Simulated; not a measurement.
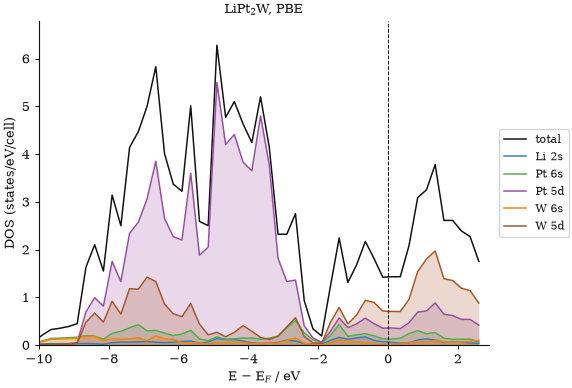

Density of states. Energies are counted from the Fermi level. The partial curves are projected on Löwdin-orthogonalised atomic shells.

Calculation on LiPt2W, space group R-3m (No. 166), 4 atoms in the cell, a structure borrowed from another compound; a = 3.35 Å, b = 3.35 Å, c = 5.88 Å, α = 106.54°, β = 90.00°, γ = 120.00°.

Level of theory: DFT with PBE, PAW plane waves, no spin polarisation, 10×10×10 k mesh, 420 eV cutoff, Fermi-Dirac smearing of 0.1 eV.

**What is the density of states at the Fermi level?**

It is a metal. The density of states at the Fermi level is about 1.4 per eV and cell (mean within 0.25 eV), or 0.36 per atom.

**Where is the centre of the Pt 5d band?**

Over the range shown, the centre of the Pt 5d weight lies 4.5 eV below the Fermi level, and about 90 % of the shell is filled.

**What carries the states at the Fermi level?**

By projected weight, the states within 0.3 eV of the Fermi level are W 5d (55 %) and Pt 5d (30 %).

The structure was built from a prototype or by substitution, so it need not be a known phase. The atoms aren't at rest in this cell (largest force 8.3 eV/Å), so the relaxed material can differ. The cell is at 87 GPa in this functional. Spin-orbit coupling is left out, which matters for Pt and W.

Time and hardware: the run behind this (4 atoms in its input) took 57 s on one thread (processor not recorded). The program was a development build.
